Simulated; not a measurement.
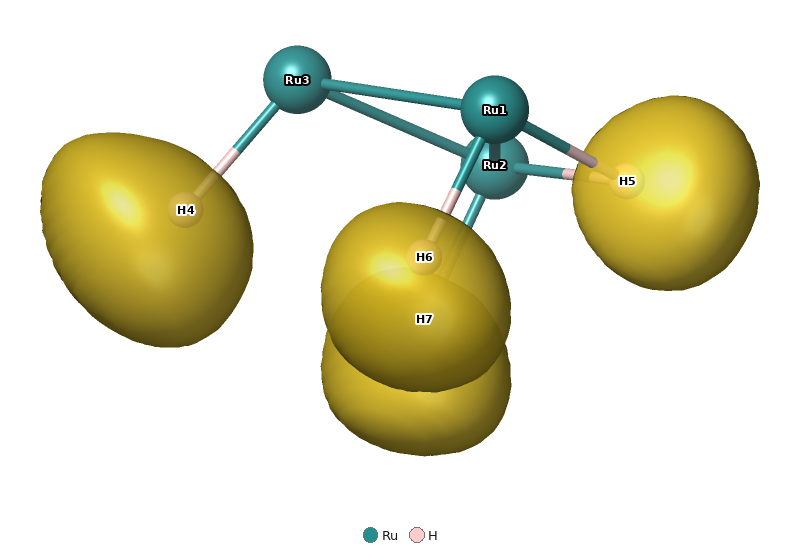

*H$_{4}$Ru$_{3}$. Isosurface of the ELF at 0.8 (yellow), seen from one side. Core shells and regions of very low density are left out.*

Geometry: PBE-D4/def2-TZVP; core potentials replace the inner electrons of Ru.

The calculation used RKS PBE0-D4/def2-TZVP.

```xyz
7

Ru    1.4357   -0.0562   -0.4230
Ru   -0.9115   -0.6629   -0.9865
Ru   -0.2671    1.4433   -0.4413
H    -0.7110    1.7641    1.0624
H     0.6113   -1.5860   -0.8391
H     1.2140   -0.1170    1.1241
H    -1.3714   -0.7853    0.5033
```

> Where are the electrons localised?

The ELF exceeds this value in four regions around hydrogen nuclei.

Values along some short contacts:
Ru–Ru (2.27 Å): the ELF is about 0.35 at the midpoint. Ru–H (1.56 Å): the ELF climbs to about 1 towards the hydrogen.

Run time: the PBE0-D4/def2-TZVP single point behind this (7 atoms in its input) needed 2.5 s on 4 threads of Arm Neoverse V1. The host was shared with other jobs. The program was a development build.
